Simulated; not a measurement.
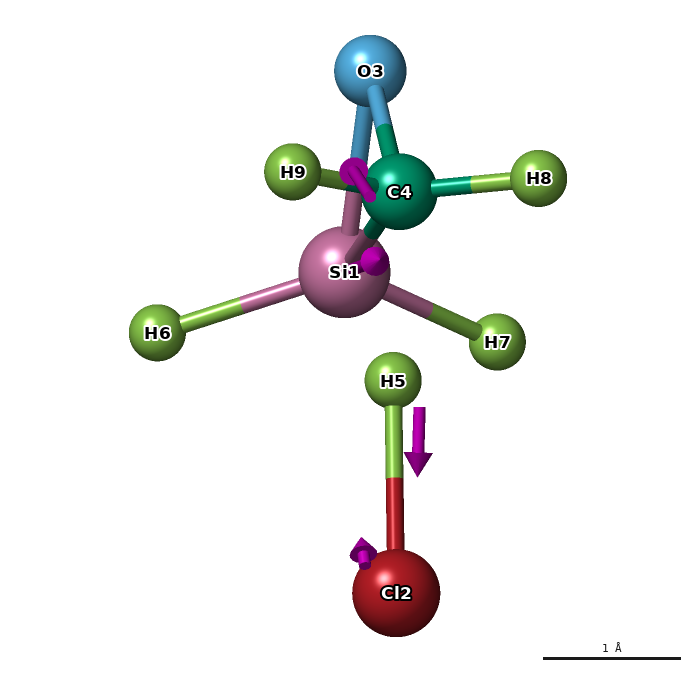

Arrows show the forces on the atoms, 0.5 Å of arrow for 1 eV/Å; forces under a tenth of the largest aren't drawn. Level of theory: PBE0-D4/def2-SVP.

Q: On which atom is the force largest, and how large is it?

A: On Si1: 2.00 eV/Å.

Q: Along which bond is the force strongest?

A: Si1–C4, now 2.041 Å: the forces pull its atoms together, so a first step downhill shortens it.

List the force components in the frame of the picture (x right, y up, z towards the viewer), in eV/Å.

```
atom     Fx     Fy     Fz
 Si1   0.40   0.14   1.95
 Cl2  −0.06   0.43  −0.34
  O3   0.00   0.00   0.00
  C4  −0.31   0.48  −1.59
  H5  −0.03  −1.04  −0.02
  H6   0.00   0.00   0.00
  H7   0.00   0.00   0.00
  H8   0.00   0.00   0.00
  H9   0.00   0.00   0.00
```

The PBE0-D4/def2-SVP run behind this (9 atoms in its input) took 33 s (wall time) on 4 threads of Arm Neoverse V2. The host was shared, and the program was a development build.
